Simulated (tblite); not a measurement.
Geometry relaxation, with input and output: C$_{4}$H$_{11}$PSSi

- system: C$_{4}$H$_{11}$PSSi, SMILES P[SiH]1CCSCC1
- method: GFN2-xTB geometry optimisation, gas phase (tblite 0.8.0)

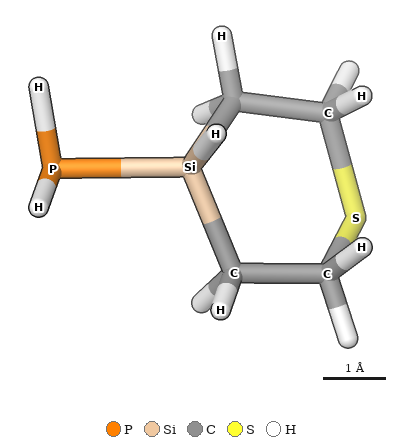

The input geometry (stick view, seen at a tilt).

## The input
```
{"job": {"xc": "GFN2-xTB", "basis": "xTB", "kind": "relax"}, "charge": 0, "multiplicity": 1}
P      2.149100    -1.906800    -0.980000
Si     0.812500    -0.533300     0.139700
C     -0.932900    -1.177500     0.172500
C     -1.968500    -0.136400     0.637200
S     -2.057400     1.331100    -0.425200
C     -0.395400     2.033400    -0.144100
C      0.736500     1.146200    -0.672000
H      3.381600    -1.317700    -0.604400
H      2.206100    -2.947200    -0.021400
H      1.322200    -0.406200     1.541100
H     -0.994300    -2.051800     0.824600
H     -1.220800    -1.525800    -0.832200
H     -2.967100    -0.602200     0.656900
H     -1.760400     0.182000     1.669400
H     -0.355200     3.009100    -0.653700
H     -0.280000     2.237700     0.942000
H      0.624200     1.021500    -1.749000
H      1.691000     1.650200    -0.513100
```

The first line tells a small driver script what to run in tblite; the rest is the geometry in Å.

Launch command:
```bash
OMP_NUM_THREADS=1 python <driver script> task.json out
```

## The program's output
```
step      E/eV     max force
  0    -589.09065    1.276
  1    -589.16427    0.488
  2    -589.19581    0.309
  3    -589.21167    0.352
  4    -589.23503    0.401
  5    -589.24344    0.281
  6    -589.24776    0.172
  7    -589.25087    0.142
  8    -589.25388    0.152
  9    -589.25600    0.113
 10    -589.25724    0.084
 11    -589.25821    0.091
 12    -589.25947    0.112
 13    -589.26076    0.107
 14    -589.26177    0.105
 15    -589.26247    0.081
 16    -589.26305    0.059
 17    -589.26360    0.060
 18    -589.26404    0.059
 19    -589.26433    0.042
 20    -589.26453    0.032
 21    -589.26468    0.032
 22    -589.26479    0.030
 23    -589.26487    0.021
 24    -589.26492    0.021
 25    -589.26495    0.019
 26    -589.26498    0.015
 27    -589.26501    0.015
 28    -589.26505    0.016
 29    -589.26509    0.016
 30    -589.26512    0.012
 31    -589.26515    0.013
 32    -589.26519    0.015
 33    -589.26523    0.018
 34    -589.26527    0.019
 35    -589.26530    0.016
 36    -589.26533    0.013
 37    -589.26535    0.013
 38    -589.26536    0.009
 39    -589.26537    0.009
 40    -589.26538    0.012
 41    -589.26540    0.014
 42    -589.26543    0.015
 43    -589.26545    0.015
 44    -589.26547    0.013
 45    -589.26549    0.012
 46    -589.26550    0.011
 47    -589.26551    0.009
 48    -589.26552    0.007
 49    -589.26553    0.010
 50    -589.26555    0.015
 51    -589.26556    0.015
 52    -589.26558    0.010
 53    -589.26559    0.008
 54    -589.26560    0.012
 55    -589.26562    0.015
 56    -589.26564    0.013
 57    -589.26566    0.011
 58    -589.26567    0.011
 59    -589.26569    0.012
 60    -589.26572    0.015
 61    -589.26574    0.012
 62    -589.26575    0.008
 63    -589.26576    0.005
 64    -589.26576    0.007
 65    -589.26577    0.007
 66    -589.26577    0.004
 67    -589.26577    0.002
```

## Trajectory as extended XYZ (Å, eV, eV/Å), 6 of the 12 frames kept, from step=0 to step=67
```
18
Properties=species:S:1:pos:R:3:forces:R:3 step=0 energy=-589.09065
P     2.1491   -1.9068   -0.9800    0.6710  -0.5020  -0.1260
Si    0.8125   -0.5333    0.1397    0.7640  -0.1560   1.0100
C    -0.9329   -1.1775    0.1725   -1.1240  -0.2530  -0.1660
C    -1.9685   -0.1364    0.6372    0.1550  -0.6640   0.4330
S    -2.0574    1.3311   -0.4252    0.2190   0.0120  -0.0090
C    -0.3954    2.0334   -0.1441    0.4800   0.2390   0.3170
C     0.7365    1.1462   -0.6720   -0.0540   0.6620  -0.1320
H     3.3816   -1.3177   -0.6044   -0.6300  -0.2870   0.0110
H     2.2061   -2.9472   -0.0214    0.0170   0.6140  -0.2960
H     1.3222   -0.4062    1.5411   -0.1970   0.1080  -0.1640
H    -0.9943   -2.0518    0.8246   -0.1380   0.0330   0.0200
H    -1.2208   -1.5258   -0.8322    0.0240   0.1020   0.2230
H    -2.9671   -0.6022    0.6569    0.2190   0.3350  -0.2400
H    -1.7604    0.1820    1.6694    0.0950   0.0660  -0.2880
H    -0.3552    3.0091   -0.6537   -0.2950  -0.3340   0.0690
H    -0.2800    2.2377    0.9420   -0.0960  -0.2750  -0.5240
H     0.6242    1.0215   -1.7490   -0.0700   0.0910  -0.0820
H     1.6910    1.6502   -0.5131   -0.0390   0.2110  -0.0570
18
Properties=species:S:1:pos:R:3:forces:R:3 step=12 energy=-589.25947
P     2.1457   -1.9162   -1.0161   -0.0880   0.0410  -0.0550
Si    0.8301   -0.5368    0.1787    0.0290  -0.0400  -0.0720
C    -0.9538   -1.2141    0.1860    0.0260  -0.0210  -0.0180
C    -1.9431   -0.1628    0.6525   -0.0150   0.0050  -0.0120
S    -1.9988    1.2872   -0.4436   -0.0300  -0.0130  -0.0110
C    -0.3653    2.0202   -0.1349    0.0210   0.0050  -0.0190
C     0.7704    1.1701   -0.6736    0.0350  -0.0370  -0.0150
H     3.3223   -1.3376   -0.5910    0.0300   0.0440   0.0140
H     2.2050   -2.8844   -0.0366   -0.0240  -0.0270   0.0380
H     1.2845   -0.3651    1.5712   -0.0200   0.0460   0.0820
H    -1.0495   -2.0915    0.8277    0.0270  -0.0150   0.0210
H    -1.2304   -1.5302   -0.8215    0.0000  -0.0100  -0.0230
H    -2.9636   -0.5447    0.6308   -0.0350  -0.0290   0.0380
H    -1.7177    0.1852    1.6607    0.0200   0.0260   0.0000
H    -0.4108    2.9819   -0.6451    0.0210   0.0630   0.0160
H    -0.2682    2.1918    0.9375   -0.0160  -0.0220   0.0090
H     0.6278    1.0366   -1.7481    0.0020   0.0010  -0.0090
H     1.7065    1.7169   -0.5461    0.0160  -0.0160   0.0160
18
Properties=species:S:1:pos:R:3:forces:R:3 step=24 energy=-589.26492
P     2.1272   -1.9057   -1.0224    0.0170  -0.0100   0.0060
Si    0.8262   -0.5330    0.1808    0.0060  -0.0020   0.0070
C    -0.9513   -1.2219    0.1842    0.0000  -0.0040   0.0010
C    -1.9378   -0.1666    0.6496    0.0010   0.0000  -0.0010
S    -1.9913    1.2743   -0.4612   -0.0070   0.0010  -0.0100
C    -0.3598    2.0140   -0.1381   -0.0070  -0.0020   0.0000
C     0.7786    1.1681   -0.6783    0.0020   0.0050   0.0000
H     3.3053   -1.3234   -0.5976    0.0000   0.0000  -0.0080
H     2.1839   -2.8753   -0.0407   -0.0030  -0.0040  -0.0060
H     1.2457   -0.3302    1.5859   -0.0030   0.0000  -0.0080
H    -1.0375   -2.0973    0.8308   -0.0030   0.0020   0.0120
H    -1.2275   -1.5436   -0.8220   -0.0050  -0.0020  -0.0010
H    -2.9594   -0.5484    0.6517   -0.0010   0.0060   0.0000
H    -1.6955    0.1971    1.6489    0.0020   0.0020  -0.0010
H    -0.4004    2.9884   -0.6266   -0.0020  -0.0010   0.0040
H    -0.2740    2.1629    0.9390    0.0000  -0.0030   0.0000
H     0.6419    1.0380   -1.7538   -0.0020   0.0040  -0.0030
H     1.7169    1.7090   -0.5421    0.0040   0.0070   0.0100
18
Properties=species:S:1:pos:R:3:forces:R:3 step=42 energy=-589.26543
P     2.1288   -1.9097   -1.0266    0.0120  -0.0090  -0.0020
Si    0.8259   -0.5347    0.1733    0.0000  -0.0010   0.0130
C    -0.9525   -1.2239    0.1882    0.0010   0.0020   0.0010
C    -1.9372   -0.1633    0.6457   -0.0020   0.0040   0.0020
S    -1.9906    1.2677   -0.4770    0.0020   0.0040  -0.0090
C    -0.3642    2.0114   -0.1392   -0.0060   0.0020   0.0030
C     0.7809    1.1722   -0.6761   -0.0030   0.0000   0.0010
H     3.3086   -1.3287   -0.6042   -0.0090   0.0030  -0.0050
H     2.1867   -2.8800   -0.0453   -0.0080   0.0050  -0.0050
H     1.2468   -0.3327    1.5782    0.0010  -0.0010  -0.0020
H    -1.0362   -2.0905    0.8472    0.0010   0.0010   0.0000
H    -1.2345   -1.5573   -0.8126    0.0030  -0.0050   0.0010
H    -2.9594   -0.5432    0.6559   -0.0010  -0.0030  -0.0030
H    -1.6910    0.2110    1.6400    0.0010  -0.0020   0.0070
H    -0.4034    2.9898   -0.6194   -0.0010  -0.0010  -0.0060
H    -0.2873    2.1521    0.9395    0.0030   0.0010   0.0060
H     0.6533    1.0518   -1.7537    0.0060  -0.0010  -0.0040
H     1.7166    1.7143   -0.5255    0.0000   0.0010   0.0010
18
Properties=species:S:1:pos:R:3:forces:R:3 step=54 energy=-589.26560
P     2.1238   -1.9093   -1.0335   -0.0070   0.0030  -0.0050
Si    0.8269   -0.5350    0.1740   -0.0020   0.0020  -0.0060
C    -0.9511   -1.2248    0.1936   -0.0050   0.0020   0.0030
C    -1.9380   -0.1626    0.6432   -0.0030   0.0030  -0.0010
S    -1.9891    1.2638   -0.4856    0.0010  -0.0030  -0.0040
C    -0.3660    2.0107   -0.1410    0.0020   0.0030   0.0010
C     0.7839    1.1740   -0.6719   -0.0010   0.0030   0.0010
H     3.3023   -1.3266   -0.6118    0.0070  -0.0020  -0.0010
H     2.1795   -2.8782   -0.0514    0.0040  -0.0060   0.0000
H     1.2553   -0.3388    1.5765    0.0000   0.0040   0.0110
H    -1.0345   -2.0860    0.8596    0.0050  -0.0020   0.0010
H    -1.2316   -1.5676   -0.8045    0.0000   0.0030   0.0030
H    -2.9598   -0.5438    0.6521    0.0000  -0.0010  -0.0030
H    -1.6949    0.2160    1.6369    0.0010  -0.0030   0.0000
H    -0.4045    2.9886   -0.6221   -0.0010   0.0010  -0.0040
H    -0.2940    2.1521    0.9382    0.0020   0.0000   0.0000
H     0.6658    1.0556   -1.7510   -0.0020   0.0010   0.0040
H     1.7172    1.7182   -0.5129    0.0010  -0.0040   0.0010
18
Properties=species:S:1:pos:R:3:forces:R:3 step=67 energy=-589.26577
P     2.1144   -1.9061   -1.0417    0.0010   0.0000   0.0000
Si    0.8284   -0.5338    0.1800    0.0020   0.0010   0.0000
C    -0.9491   -1.2254    0.2022    0.0020   0.0010   0.0000
C    -1.9401   -0.1627    0.6406    0.0000  -0.0010   0.0010
S    -1.9860    1.2583   -0.4955   -0.0010  -0.0020   0.0000
C    -0.3672    2.0116   -0.1436   -0.0020   0.0010   0.0000
C     0.7880    1.1761   -0.6645   -0.0010   0.0010   0.0010
H     3.2997   -1.3307   -0.6281   -0.0010   0.0000   0.0000
H     2.1767   -2.8823   -0.0668    0.0000   0.0000  -0.0010
H     1.2593   -0.3386    1.5825    0.0000  -0.0010  -0.0010
H    -1.0304   -2.0818    0.8748   -0.0020   0.0010   0.0000
H    -1.2266   -1.5770   -0.7937    0.0000   0.0010   0.0000
H    -2.9614   -0.5454    0.6438   -0.0010  -0.0010   0.0000
H    -1.7043    0.2200    1.6343    0.0010   0.0020  -0.0010
H    -0.4065    2.9871   -0.6296    0.0020   0.0010  -0.0010
H    -0.3020    2.1581    0.9353    0.0000  -0.0010   0.0010
H     0.6788    1.0584   -1.7445    0.0000  -0.0020   0.0010
H     1.7196    1.7206   -0.4972    0.0000   0.0000  -0.0010
```

## Key numbers

| quantity | value |
| --- | --- |
| outcome | converged |
| total energy | −589.2658 eV |
| hardware | 1 CPU thread, shared host |
| peak memory | 0.18 GiB |

Run time: the GFN2-xTB geometry optimisation behind this (18 atoms in its input) took 0.44 s of wall time on one thread of Arm Neoverse V2. The machine was shared with other jobs, which can slow a run.
